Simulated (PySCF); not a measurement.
# C2H8NPSi2: runs on many settings, part 2 of 2

PySCF 2.14.0. Atoms count from 0. The steps go on from the part before.

**5. Indirect couplings: PW91/IGLO-II**

Job settings and geometry (Å):

```
{"job": {"kind": "j", "xc": "PW91", "basis": "IGLO-II", "scf": {"guess": "random", "max_cycle": 86}}, "charge": 0, "multiplicity": 1}
C     -1.622331     2.405472    -0.060854
C     -1.357812     1.251609     0.154840
Si    -0.875734    -0.526292     0.445898
N     -1.762926    -1.667112    -0.495294
Si     1.347895    -0.814420    -0.145296
P      2.629814     0.587629     1.041863
H     -1.860637     3.415933    -0.236698
H     -1.273301    -0.814817     1.829795
H     -2.758870    -1.743752    -0.366981
H     -1.535046    -1.804903    -1.466032
H      1.909099    -2.139544     0.154993
H      1.596927    -0.618563    -1.587180
H      1.967986     1.731768     0.641543
H      3.594259     0.736520     0.067237
```

Level: PW91/IGLO-II indirect spin-spin coupling, non-relativistic, gas phase.

Standard output:

```text
start from random orthonormal orbitals
final grid: 112168 points
cycle   1  E = -895.3034478116  dE = -1.086e+03  |g| = 3.818e+01  |ddm| = 4.314e+02
cycle   2  E = -573.9641170442  dE =  3.213e+02  |g| = 2.772e+01  |ddm| = 6.465e+01
cycle   3  E = -889.4456077523  dE = -3.155e+02  |g| = 2.882e+01  |ddm| = 6.529e+01
cycle   4  E = -967.2356028354  dE = -7.779e+01  |g| = 2.254e+01  |ddm| = 1.654e+01
cycle   5  E = -965.0826823233  dE =  2.153e+00  |g| = 1.336e+01  |ddm| = 1.742e+01
cycle   6  E = -1005.8321931199  dE = -4.075e+01  |g| = 1.001e+01  |ddm| = 1.791e+01
cycle   7  E = -1022.3977587965  dE = -1.657e+01  |g| = 7.547e+00  |ddm| = 2.773e+01
cycle   8  E = -1027.5895993610  dE = -5.192e+00  |g| = 5.972e+00  |ddm| = 3.086e+01
cycle   9  E = -1043.6418971497  dE = -1.605e+01  |g| = 3.666e+00  |ddm| = 2.388e+01
cycle  10  E = -1016.3223801494  dE =  2.732e+01  |g| = 9.134e+00  |ddm| = 2.198e+01
cycle  11  E = -1038.0193551450  dE = -2.170e+01  |g| = 5.884e+00  |ddm| = 1.452e+01
cycle  12  E = -1043.4258769484  dE = -5.407e+00  |g| = 4.532e+00  |ddm| = 1.432e+01
cycle  13  E = -1048.2995280049  dE = -4.874e+00  |g| = 3.888e+00  |ddm| = 5.205e+00
cycle  14  E = -1050.8722297255  dE = -2.573e+00  |g| = 3.025e+00  |ddm| = 4.372e+00
cycle  15  E = -1052.5595167618  dE = -1.687e+00  |g| = 2.430e+00  |ddm| = 2.428e+00
cycle  16  E = -1055.5875452263  dE = -3.028e+00  |g| = 9.947e-01  |ddm| = 3.317e+00
cycle  17  E = -1055.6973132040  dE = -1.098e-01  |g| = 1.028e+00  |ddm| = 2.088e+00
cycle  18  E = -1055.8648611522  dE = -1.675e-01  |g| = 6.494e-01  |ddm| = 1.001e+00
cycle  19  E = -1055.9691499877  dE = -1.043e-01  |g| = 1.731e-01  |ddm| = 5.265e-01
cycle  20  E = -1055.9762080734  dE = -7.058e-03  |g| = 4.797e-02  |ddm| = 1.848e-01
cycle  21  E = -1055.9768472196  dE = -6.391e-04  |g| = 1.496e-02  |ddm| = 6.386e-02
cycle  22  E = -1055.9768970106  dE = -4.979e-05  |g| = 4.212e-03  |ddm| = 1.598e-02
cycle  23  E = -1055.9769018532  dE = -4.843e-06  |g| = 1.356e-03  |ddm| = 6.729e-03
cycle  24  E = -1055.9769023269  dE = -4.737e-07  |g| = 4.482e-04  |ddm| = 1.860e-03
cycle  25  E = -1055.9769023821  dE = -5.528e-08  |g| = 1.652e-04  |ddm| = 6.631e-04
cycle  26  E = -1055.9769023911  dE = -9.013e-09  |g| = 3.277e-05  |ddm| = 2.307e-04
cycle  27  E = -1055.9769023914  dE = -2.337e-10  |g| = 1.226e-05  |ddm| = 3.879e-05
converged SCF energy = -1055.9769023914

Indirect spin-spin couplings (Hz)
  i      j    bonds     total        FC       PSO       DSO        SD
  0 C    1 C    1    137.216   132.943     4.190     0.083         -
  0 C    2 Si   2    -16.507   -15.574    -0.615     0.062    -0.380
  0 C    3 N    3      0.003    -0.126     0.038     0.025     0.066
  0 C    4 Si   3     -2.639    -2.565     0.053     0.024    -0.151
  0 C    6 H    1    223.959   224.589    -1.083     0.453         -
  0 C    7 H    3      3.819     3.634     0.470    -0.285         -
  0 C    8 H    4     -0.251    -0.204     0.131    -0.178         -
  0 C    9 H    4     -0.284    -0.247     0.171    -0.208         -
  0 C   10 H    4      0.888     0.934     0.242    -0.288         -
  0 C   11 H    4     -0.181    -0.151     0.046    -0.077         -
  1 C    2 Si   1    -61.754   -63.276     2.214    -0.123    -0.569
  1 C    3 N    2      0.064     0.076     0.082     0.008    -0.102
  1 C    4 Si   2    -13.206   -13.333    -0.015    -0.013     0.155
  1 C    5 P    3     -0.892    -0.962     0.055     0.025    -0.009
  1 C    6 H    2     39.720    35.910     4.995    -1.185         -
  1 C    7 H    2     12.850    12.910    -0.027    -0.033         -
  1 C    8 H    3     -0.798    -0.814     0.069    -0.053         -
  1 C    9 H    3     -1.423    -1.414     0.119    -0.127         -
  1 C   10 H    3      5.590     5.658     0.228    -0.297         -
  1 C   11 H    3     -1.168    -1.191     0.002     0.022         -
  2 Si   3 N    1      2.428     4.819    -2.747     0.038     0.318
  2 Si   4 Si   1     90.237    89.056    -1.269     0.055     2.395
  2 Si   5 P    2    -14.310   -14.873     0.260    -0.001     0.304
  2 Si   6 H    3     -3.908    -3.920    -0.193     0.254    -0.049
  2 Si   7 H    1   -209.465  -209.691     0.903    -0.374    -0.303
  2 Si   8 H    2      1.126     0.218     0.606     0.324    -0.022
  2 Si   9 H    2     -1.460    -2.349     0.631     0.317    -0.058
  2 Si  10 H    2     -6.535    -6.552    -0.021     0.109    -0.071
  2 Si  11 H    2     -6.779    -6.817    -0.006     0.095    -0.051
  2 Si  12 H    3     -2.511    -2.524     0.084    -0.101     0.029
  2 Si  13 H    3    -10.397   -10.456    -0.143     0.200     0.002
  3 N    4 Si   2      5.435     5.463    -0.018     0.000    -0.010
  3 N    5 P    3     -1.248    -1.277     0.037     0.036    -0.043
  3 N    6 H    4      0.194     0.202    -0.070     0.099    -0.037
  3 N    7 H    2     -6.323    -6.410     0.004     0.068     0.015
  3 N    8 H    1    -66.729   -63.256    -2.701    -0.320    -0.453
  3 N    9 H    1    -67.690   -64.174    -2.721    -0.328    -0.468
  3 N   10 H    3      0.198     0.193    -0.010     0.011     0.004
  3 N   11 H    3      0.515     0.523    -0.024     0.005     0.011
  3 N   13 H    4     -0.759    -0.786    -0.066     0.091     0.002
  4 Si   5 P    1     77.957    80.965     6.373    -0.067    -9.315
  4 Si   6 H    4      1.113     1.042    -0.079     0.128     0.021
  4 Si   7 H    2    -11.391   -11.401    -0.056     0.147    -0.081
  4 Si   8 H    3    -10.070   -10.092    -0.270     0.307    -0.015
  4 Si   9 H    3     -1.003    -1.021     0.014    -0.067     0.070
  4 Si  10 H    1   -171.886  -171.863     0.552    -0.292    -0.283
  4 Si  11 H    1   -165.273  -165.260     0.554    -0.298    -0.269
  4 Si  12 H    2      4.907     4.890     0.114     0.002    -0.098
  4 Si  13 H    2      4.905     4.768     0.181     0.025    -0.069
  5 P    7 H    3      0.094     0.139     0.111    -0.064    -0.092
  5 P    8 H    4      1.462     1.547     0.342    -0.427    -0.001
  5 P    9 H    4     -0.209    -0.233     0.238    -0.314     0.099
  5 P   10 H    2     35.475    35.408     0.181    -0.195     0.082
  5 P   11 H    2      8.246     8.682     0.038    -0.313    -0.161
  5 P   12 H    1    147.621   140.012     7.144     0.458     0.007
  5 P   13 H    1    136.310   128.691     7.208     0.409     0.002
  6 H    7 H    4     -1.234    -1.082     0.955    -1.107         -
  6 H   10 H    5     -0.492    -0.280     0.789    -1.002         -
  7 H    8 H    3      0.739     0.858     0.235    -0.354         -
  7 H    9 H    3      9.278     9.692     2.517    -2.932         -
  7 H   10 H    3     -1.208    -1.090     0.327    -0.445         -
  7 H   11 H    3      7.936     8.400     1.378    -1.843         -
  7 H   13 H    4     -0.801    -0.471     0.882    -1.212         -
  8 H    9 H    2     -8.051    -8.866     5.334    -4.519         -
  8 H   10 H    4     -0.578    -0.437     1.066    -1.207         -
  8 H   11 H    4     -0.668    -0.541     1.119    -1.246         -
  8 H   13 H    5      0.430     0.638     0.864    -1.072         -
  9 H   13 H    5     -0.202    -0.046     0.433    -0.589         -
 10 H   11 H    2      1.239     1.577     1.042    -1.380         -
 10 H   12 H    3     11.410    12.022     1.554    -2.167         -
 10 H   13 H    3     -0.915    -0.745     0.370    -0.540         -
 11 H   12 H    3      1.143     1.202     0.043    -0.101         -
 11 H   13 H    3      8.421     8.228    -0.570     0.764         -
 12 H   13 H    2    -10.519   -10.564     0.819    -0.774         -
```

Wall time 45 s (1 thread of Arm Neoverse V2, shared host); peak memory 0.73 GiB.

Despite a poor start guess, the SCF converged in 27 cycles.

Couplings of 1 Hz or more, nine at most for each number of bonds, with means over like pairs (isotopes 13C, 1H, 15N, 31P, 29Si):

```
   pair  bonds  J (Hz)  Fermi contact (Hz)  dihedral (°)
  C0–H6      1   224.0               224.6             –
 Si2–H7      1  -209.5              -209.7             –
Si4–H10      1  -171.9              -171.9             –
Si4–H11      1  -165.3              -165.3             –
 P5–H12      1   142.0               134.4             –
  C0–C1      1   137.2               132.9             –
Si2–Si4      1    90.2                89.1             –
 Si4–P5      1    78.0                81.0             –
  N3–H8      1   -67.2               -63.7             –
  C1–H6      2    39.7                35.9             –
 P5–H10      2    35.5                35.4             –
 C0–Si2      2   -16.5               -15.6             –
 Si2–P5      2   -14.3               -14.9             –
 C1–Si4      2   -13.2               -13.3             –
  C1–H7      2    12.8                12.9             –
 Si4–H7      2   -11.4               -11.4             –
H12–H13      2   -10.5               -10.6             –
 P5–H11      2     8.2                 8.7             –
 H7–H11      3     7.9                 8.4           174
Si2–H12      3    -6.5                -6.5             –
 C1–H10      3     5.6                 5.7           174
 Si4–H8      3    -5.5                -5.6             –
H10–H12      3     5.2                 5.6             –
  H7–H8      3     5.0                 5.3             –
H11–H12      3     4.8                 4.7             –
 Si2–H6      3    -3.9                -3.9             –
  C0–H7      3     3.8                 3.6             –
  H6–H7      4    -1.2                -1.1             –
 Si4–H6      4     1.1                 1.0             –
```

The spin-dipole term was solved for some atoms only; pairs without it lack that part.

Quadrupole couplings from the field gradients of the same density:

```
atom  isotope  eQq/h (MHz)     η
  N3      14N       -4.360  0.29
```

Joined with the shifts from before (PBE0/pcSseg-1, unscaled), the couplings predict the line list below for 400 MHz.

¹H NMR δ 5.08 (dt, J = 7.9, 1.2 Hz, 1H), 4.31 (m, 1H), 3.91 (dtt, J = 35.5, 5.2, 1.2 Hz, 1H), 2.08 (d, J = 1.2 Hz, 1H), 1.09 (dt, J = 142.0, 5.0 Hz, 2H), 0.55 (br s, 2H). The letters are first-order; like nuclei with unlike couplings give more lines.

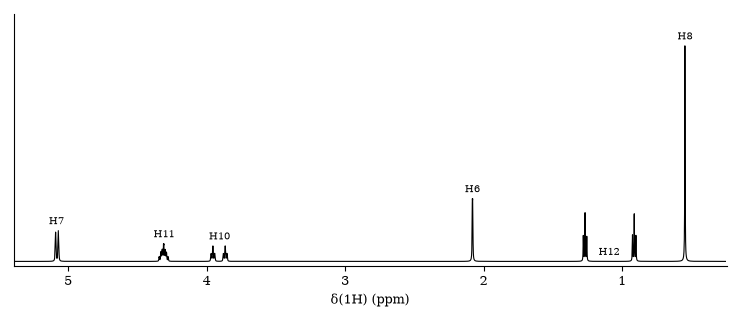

Simulated proton spectrum at 400 MHz, by exact diagonalisation of each spin system; lines 1.2 Hz wide, exchangeable protons uncoupled.

**6. Spin-spin couplings: BLYP/aug-cc-pVDZ**

The job, as its differences from that of step 5:

```diff
@@ -1,2 +1,2 @@
-{"job": {"kind": "j", "xc": "PW91", "basis": "IGLO-II", "scf": {"guess": "random", "max_cycle": 86}}, "charge": 0, "multiplicity": 1}
+{"job": {"kind": "j", "xc": "BLYP", "basis": "aug-cc-pVDZ"}, "charge": 0, "multiplicity": 1}
 C     -1.622331     2.405472    -0.060854
```

Level: BLYP/aug-cc-pVDZ indirect spin-spin coupling, non-relativistic, gas phase.

Standard output:

```text
coarse grid: 13072 points
cycle   1  E = -1055.8624331301  dE =  4.445e-01  |g| = 6.778e-01  |ddm| = 2.159e+01
cycle   2  E = -1055.5887795952  dE =  2.737e-01  |g| = 1.228e+00  |ddm| = 5.453e+00
cycle   3  E = -1055.9693122384  dE = -3.805e-01  |g| = 1.955e-01  |ddm| = 3.037e+00
cycle   4  E = -1055.9771839230  dE = -7.872e-03  |g| = 1.059e-01  |ddm| = 6.628e-01
cycle   5  E = -1055.9792439217  dE = -2.060e-03  |g| = 6.634e-02  |ddm| = 2.970e-01
cycle   6  E = -1055.9803834784  dE = -1.140e-03  |g| = 9.628e-03  |ddm| = 1.562e-01
cycle   7  E = -1055.9804151578  dE = -3.168e-05  |g| = 2.423e-03  |ddm| = 4.919e-02
cycle   8  E = -1055.9804171893  dE = -2.031e-06  |g| = 6.970e-04  |ddm| = 9.691e-03
final grid: 112168 points
cycle   9  E = -1056.0072180460  dE = -1.665e-05  |g| = 7.349e-03  |ddm| = 3.173e-01
cycle  10  E = -1056.0071911265  dE =  2.692e-05  |g| = 1.301e-02  |ddm| = 6.470e-02
cycle  11  E = -1056.0072310121  dE = -3.989e-05  |g| = 1.872e-03  |ddm| = 3.039e-02
cycle  12  E = -1056.0072319376  dE = -9.255e-07  |g| = 5.069e-04  |ddm| = 7.884e-03
cycle  13  E = -1056.0072319860  dE = -4.845e-08  |g| = 3.235e-04  |ddm| = 1.615e-03
cycle  14  E = -1056.0072320143  dE = -2.827e-08  |g| = 3.247e-05  |ddm| = 5.974e-04
cycle  15  E = -1056.0072320146  dE = -3.736e-10  |g| = 8.357e-06  |ddm| = 1.673e-04
converged SCF energy = -1056.0072320146

Indirect spin-spin couplings (Hz)
  i      j    bonds     total        FC       PSO       DSO        SD
  0 C    1 C    1    147.850   145.439     2.323     0.088         -
  0 C    2 Si   2     -9.234    -8.573    -0.400     0.062    -0.322
  0 C    3 N    3     -0.359    -0.470     0.033     0.025     0.053
  0 C    4 Si   3     -2.827    -2.771     0.043     0.024    -0.123
  0 C    6 H    1    294.380   295.008    -1.123     0.495         -
  0 C    7 H    3      4.056     3.995     0.347    -0.286         -
  0 C    8 H    4     -0.286    -0.205     0.098    -0.179         -
  0 C    9 H    4     -0.333    -0.252     0.127    -0.208         -
  0 C   10 H    4      0.960     1.129     0.120    -0.289         -
  0 C   11 H    4     -0.169    -0.123     0.032    -0.077         -
  0 C   12 H    5      0.178     0.122    -0.158     0.214         -
  1 C    2 Si   1    -95.753   -97.019     1.902    -0.124    -0.512
  1 C    3 N    2     -0.327    -0.347     0.093     0.007    -0.080
  1 C    4 Si   2     -8.448    -8.557    -0.013    -0.013     0.135
  1 C    5 P    3     -0.768    -0.807     0.024     0.025    -0.010
  1 C    6 H    2     18.959    16.170     3.970    -1.182         -
  1 C    7 H    2      8.135     8.252    -0.085    -0.032         -
  1 C    8 H    3     -0.532    -0.532     0.053    -0.053         -
  1 C    9 H    3     -1.215    -1.168     0.081    -0.128         -
  1 C   10 H    3      4.591     4.825     0.062    -0.296         -
  1 C   11 H    3     -0.872    -0.888    -0.005     0.022         -
  1 C   12 H    4      0.226     0.013    -0.135     0.348         -
  2 Si   3 N    1     13.714    15.521    -2.103     0.038     0.258
  2 Si   4 Si   1     89.139    88.273    -1.242     0.055     2.054
  2 Si   5 P    2    -13.513   -14.045     0.241    -0.001     0.292
  2 Si   6 H    3     -3.682    -3.741    -0.137     0.254    -0.058
  2 Si   7 H    1   -194.321  -194.699     0.878    -0.373    -0.127
  2 Si   8 H    2      3.353     2.457     0.589     0.326    -0.019
  2 Si   9 H    2      0.684    -0.128     0.549     0.318    -0.055
  2 Si  10 H    2     -6.153    -6.224     0.034     0.110    -0.073
  2 Si  11 H    2     -7.122    -7.208     0.041     0.095    -0.051
  2 Si  12 H    3     -2.293    -2.268     0.047    -0.100     0.028
  2 Si  13 H    3     -9.117    -9.262    -0.054     0.200    -0.001
  3 N    4 Si   2      4.113     4.153    -0.027    -0.000    -0.013
  3 N    5 P    3     -1.891    -1.954     0.061     0.036    -0.034
  3 N    6 H    4      0.220     0.204    -0.048     0.098    -0.034
  3 N    7 H    2     -5.084    -5.175     0.015     0.070     0.006
  3 N    8 H    1    -81.884   -78.536    -2.765    -0.316    -0.266
  3 N    9 H    1    -82.933   -79.550    -2.778    -0.324    -0.280
  3 N   10 H    3      0.071     0.065    -0.009     0.012     0.003
  3 N   11 H    3      0.326     0.332    -0.020     0.005     0.009
  3 N   13 H    4     -0.584    -0.649    -0.027     0.091     0.001
  4 Si   5 P    1     44.508    47.418     4.901    -0.069    -7.743
  4 Si   6 H    4      0.945     0.864    -0.066     0.128     0.019
  4 Si   7 H    2    -11.143   -11.205    -0.002     0.147    -0.083
  4 Si   8 H    3     -9.335    -9.425    -0.188     0.308    -0.030
  4 Si   9 H    3     -0.939    -0.934    -0.003    -0.066     0.063
  4 Si  10 H    1   -171.523  -171.595     0.442    -0.294    -0.076
  4 Si  11 H    1   -167.023  -167.215     0.561    -0.299    -0.070
  4 Si  12 H    2      5.874     5.883     0.083     0.001    -0.094
  4 Si  13 H    2      5.568     5.410     0.197     0.025    -0.063
  5 P    7 H    3      0.400     0.472     0.071    -0.065    -0.078
  5 P    8 H    4      1.588     1.862     0.150    -0.427     0.003
  5 P    9 H    4     -0.358    -0.149     0.016    -0.313     0.088
  5 P   10 H    2     30.904    30.980     0.030    -0.195     0.090
  5 P   11 H    2      6.099     6.970    -0.437    -0.306    -0.127
  5 P   12 H    1    164.925   159.103     5.507     0.490    -0.176
  5 P   13 H    1    155.783   149.865     5.617     0.443    -0.142
  6 H    7 H    4     -1.287    -0.888     0.708    -1.107         -
  6 H    8 H    5     -0.231     0.034     0.490    -0.755         -
  6 H    9 H    5     -0.262     0.024     0.536    -0.823         -
  6 H   10 H    5     -0.781    -0.221     0.441    -1.001         -
  6 H   11 H    5     -0.166    -0.019     0.306    -0.454         -
  6 H   12 H    6      0.297    -0.014    -0.023     0.334         -
  6 H   13 H    6     -0.250    -0.023     0.260    -0.486         -
  7 H    8 H    3      0.919     0.978     0.302    -0.361         -
  7 H    9 H    3      8.578     9.957     1.557    -2.937         -
  7 H   10 H    3     -1.105    -0.784     0.125    -0.446         -
  7 H   11 H    3      6.096     7.480     0.457    -1.841         -
  7 H   13 H    4     -1.207    -0.363     0.366    -1.211         -
  8 H    9 H    2     -8.918    -9.206     4.870    -4.581         -
  8 H   10 H    4     -0.813    -0.359     0.756    -1.210         -
  8 H   11 H    4     -0.880    -0.441     0.810    -1.250         -
  8 H   12 H    5     -0.355     0.061     0.463    -0.879         -
  9 H   11 H    4      0.421    -0.066    -0.489     0.976         -
  9 H   12 H    5     -0.304     0.005     0.220    -0.530         -
  9 H   13 H    5     -0.429    -0.033     0.193    -0.589         -
 10 H   11 H    2      0.453     1.369     0.460    -1.376         -
 10 H   12 H    3     10.119    11.708     0.575    -2.165         -
 10 H   13 H    3     -0.661    -0.342     0.221    -0.541         -
 11 H   12 H    3      1.426     1.455     0.073    -0.101         -
 11 H   13 H    3      8.493     7.886    -0.154     0.762         -
 12 H   13 H    2    -12.423   -12.558     0.904    -0.769         -
```

Run time: 42 s. Hardware: 1 thread of Arm Neoverse V2, shared host; peak memory 0.74 GiB.

This basis has no tight s functions, so the Fermi-contact terms are rough.

This run: J(C0,H6) 294.4 Hz, J(Si2,H7) -194.3 Hz, J(Si4,H10) -171.5 Hz (means over like pairs).

**7. Side by side: NMR shifts**

Isotropic shieldings (ppm) of some atoms, chosen among heavy atoms and hydrogens apart, with basis size and wall time:

```
                             run    C0     H7    H11    Si2    Si4     N3     P5  functions  time
                   PBE0/pcSseg-1  83.5  26.63  27.41  403.7  441.7  250.8  637.3        163  25 s
mPW1PW91/def2-TZVP in chloroform  87.5  26.57  27.33  381.8  421.5  248.2  614.8        252  28 s
```

**8. Side by side: spin-spin couplings**

Couplings (Hz), each a mean over the pairs like the one named, with basis size and wall time:

```
             run  C0–H6  Si2–H7  Si4–H10  Si4–H11  P5–H12  C0–C1  Si2–Si4  functions  time
    PW91/IGLO-II  224.0  -209.5   -171.9   -165.3   142.0  137.2     90.2        219  45 s
BLYP/aug-cc-pVDZ  294.4  -194.3   -171.5   -167.0   160.4  147.8     89.1        222  42 s
```

**9. Outcome**

This closing draws on all 2 parts.

| quantity | value |
| --- | --- |
| lowest singlet (BHandHLYP/def2-SVP) | 5.92 eV (210 nm), f = 0.003 |
| brightest single state of those computed | state 3, 6.31 eV, f = 0.004 |
| ¹³C shifts against TMS (PBE0/pcSseg-1) | 103.4, 92.0 ppm |
| ¹H shifts against TMS (PBE0/pcSseg-1, means over atoms taken as alike) | 5.08, 4.31, 3.91, 2.08, 1.09, 0.55 ppm |
| ²⁹Si shifts against TMS (PBE0/pcSseg-1) | -54.5, -92.5 ppm |
| ¹⁵N shifts against NH3 (PBE0/pcSseg-1) | 17.0 ppm |
| ³¹P shifts against H3PO4 (PBE0/pcSseg-1) | -318.9 ppm |
| largest coupling of the table (PW91/IGLO-II) | ¹J(C,H) C0–H6, 224.0 Hz |
| range of the shielding of P5 | 614.8 to 637.3 ppm |
| range of J(C0,H6), mean over like pairs | 224.0 to 294.4 Hz |

In words: Single values in the summary come from the first run of each kind that ended normally (BHandHLYP/def2-SVP; PBE0/pcSseg-1; PW91/IGLO-II), which need not be the best level. The lowest singlet, at 5.92 eV, is HOMO−2→LUMO 0.40, HOMO−2→LUMO+3 0.10 and is weak; of the 3 states computed, the strongest absorption comes from state 3 at 6.31 eV (the last computed, so partners may be missing). At PBE0/pcSseg-1: The widest tensor belongs to C1: span 297 ppm, with a paramagnetic part of -170 ppm. In the run at PW91/IGLO-II, the largest coupling of the table is C0–H6, 224.0 Hz, of which the Fermi-contact term gives 224.6 Hz. Couplings across rotatable bonds belong to this one conformer; where others are populated, the observed values are averages. In ppm, P5 moves most: its shielding spreads over 22.5 ppm, from 614.8 (mPW1PW91/def2-TZVP in chloroform) to 637.3 (PBE0/pcSseg-1). The coupling C0–H6, as a mean over pairs of its kind, runs from 224.0 Hz (PW91/IGLO-II) to 294.4 Hz (BLYP/aug-cc-pVDZ). Couplings from bases without tight functions are rough.
